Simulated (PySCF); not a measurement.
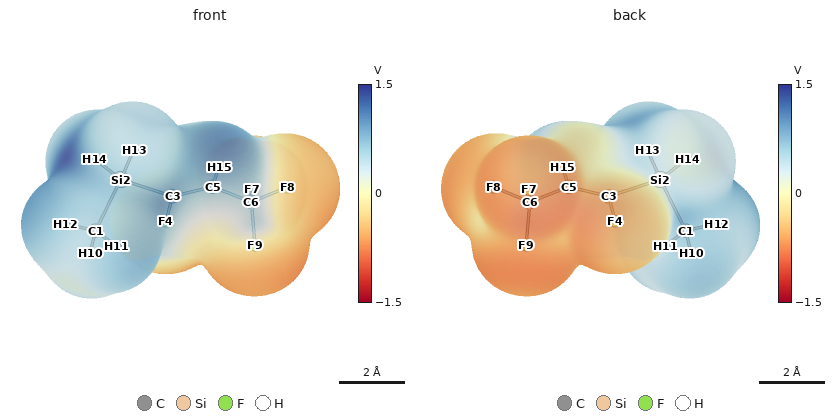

The picture shows: C₄H₆F₄Si. The molecular electrostatic potential painted on the density surface at 0.001 e/bohr³, seen from the front and from behind; red is negative and blue positive.

Geometry: GFN2-xTB.

Level of theory: PySCF, PBE0/pcSseg-1, SCF density, gas phase, non-relativistic.

```yaml
atoms:
  - { symbol: C, position_ang: [-2.5013, -0.3937, 0.7730] }
  - { symbol: Si, position_ang: [-1.5322, 0.4539, -0.6166] }
  - { symbol: C, position_ang: [0.2654, -0.1747, -0.4729] }
  - { symbol: F, position_ang: [0.3941, -1.4937, -0.6949] }
  - { symbol: C, position_ang: [1.3469, 0.5347, -0.1736] }
  - { symbol: C, position_ang: [2.7231, -0.0464, -0.0637] }
  - { symbol: F, position_ang: [3.1449, -0.6247, -1.2006] }
  - { symbol: F, position_ang: [3.6294, 0.8985, 0.2374] }
  - { symbol: F, position_ang: [2.8229, -0.9818, 0.8971] }
  - { symbol: H, position_ang: [-2.4250, -1.4759, 0.6988] }
  - { symbol: H, position_ang: [-2.1284, -0.1039, 1.7524] }
  - { symbol: H, position_ang: [-3.5548, -0.1335, 0.7307] }
  - { symbol: H, position_ang: [-1.4676, 1.9086, -0.4698] }
  - { symbol: H, position_ang: [-1.9959, 0.0491, -1.9442] }
  - { symbol: H, position_ang: [1.2741, 1.5916, 0.0082] }
```

Which sites attract a positive test charge, and which a negative one?

Answer. A positive charge is drawn to the negative regions and a negative charge to the positive ones. The most negative region (about −0.8 V) lies over F4, F7 and F9, the most positive (about +1.3 V) over Si2.

How polar is the molecule by this calculation?

Answer. Its dipole moment is 3.97 D.

The PBE0/pcSseg-1 NMR shielding run behind this (15 atoms in its input) took 67 s on one thread of Arm Neoverse N1, with a peak memory of 0.83 GiB. The host was shared, so the time is rough.
